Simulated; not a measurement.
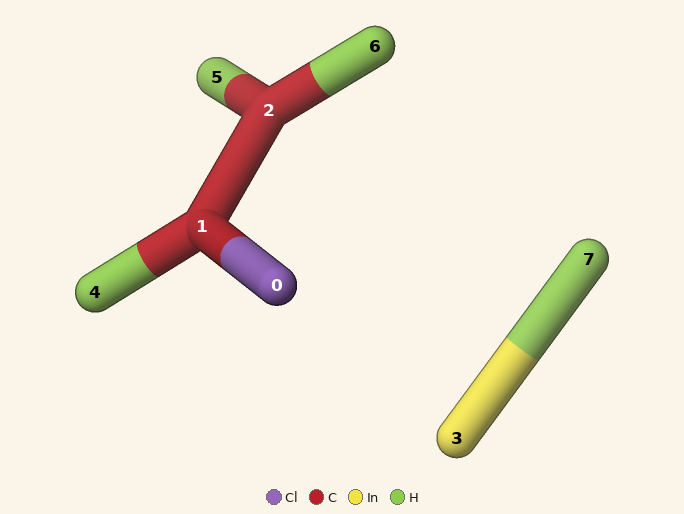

The picture shows the input geometry. Atoms are numbered from 0, in the order of the input.

Input file:

```yaml
crystal:
  periodic: [false, false, false]
  atoms:
    - {symbol: Cl, position_ang: [-1.997482, 0.584789, -0.349942]}
    - {symbol: C, position_ang: [-0.302512, 0.761119, -0.615582]}
    - {symbol: C, position_ang: [0.579777, 0.690750, 0.372101]}
    - {symbol: In, position_ang: [-0.108400, -2.273086, -0.598765]}
    - {symbol: H, position_ang: [-0.048652, 0.946175, -1.651229]}
    - {symbol: H, position_ang: [1.633900, 0.811891, 0.151153]}
    - {symbol: H, position_ang: [0.284831, 0.513423, 1.397306]}
    - {symbol: H, position_ang: [0.050638, -2.092262, 1.239258]}
basis:
  gaussian: {orbitals: def2-SVP}
hamiltonian: {xc: {name: BLYP}}
md: {timestep: 0.5 fs, n_steps: 30, ensemble: nvt_nose_hoover, temperature: 500, initial_velocities: maxwell_boltzmann, seed: 983}
```

It was started with:

```sh
dft run in.yaml --threads 2 --pin off --events-out ev --progress --plain --max-ram 4352MiB
```

What the program printed (its end):

```
mean field -19826.37805183 eV, -728.6059546031 hartree, gradient 1.6e-5 eV, S^2 0.000000; 1 other end points of the search recorded, 0 dependent functions left out
the calculation of the forces begins
reference -19826.37839312 eV, -728.6059671451 hartree; 27, 27 occupied and 65, 65 virtual orbitals, 1059 factors
md step    30: t =    15.00 fs  T =   360.4 K  F+E_penalty+E_count = -19826.37805183 eV  E_kin = 0.279500 eV  conserved = -19826.10038178 eV  (29 SCF iters)
Total energy: -19826.37839312 eV, -728.6059671451 hartree
Atom 0 at    -2.000056     0.578809    -0.346954 Å, force    -0.574245    -0.036193     0.047687 eV/Å
Atom 1 at    -0.284405     0.792218    -0.633418 Å, force    -1.183840     0.413815    -1.683705 eV/Å
Atom 2 at     0.582092     0.709745     0.355833 Å, force     1.709704    -0.617340     2.303914 eV/Å
Atom 3 at    -0.107947    -2.272106    -0.596450 Å, force    -0.020559    -0.383185     0.121393 eV/Å
Atom 4 at    -0.109581     1.031276    -1.712037 Å, force     0.279593    -0.136557     0.673727 eV/Å
Atom 5 at     1.682825     0.799571     0.125285 Å, force    -0.782323     0.057663     0.316162 eV/Å
Atom 6 at     0.252849     0.425005     1.430117 Å, force     0.560048     0.521653    -1.531989 eV/Å
Atom 7 at    -0.109748    -2.574864     1.330740 Å, force     0.011622     0.180144    -0.247190 eV/Å
Dipole moment:     0.196978     0.395477    -0.211672 e Å
```

Self-consistency was reached.

Timing: the run behind this (8 atoms in its input) needed 60 s of wall time on 2 threads of Arm Neoverse V1. The host was shared with other jobs. The program was a development build.
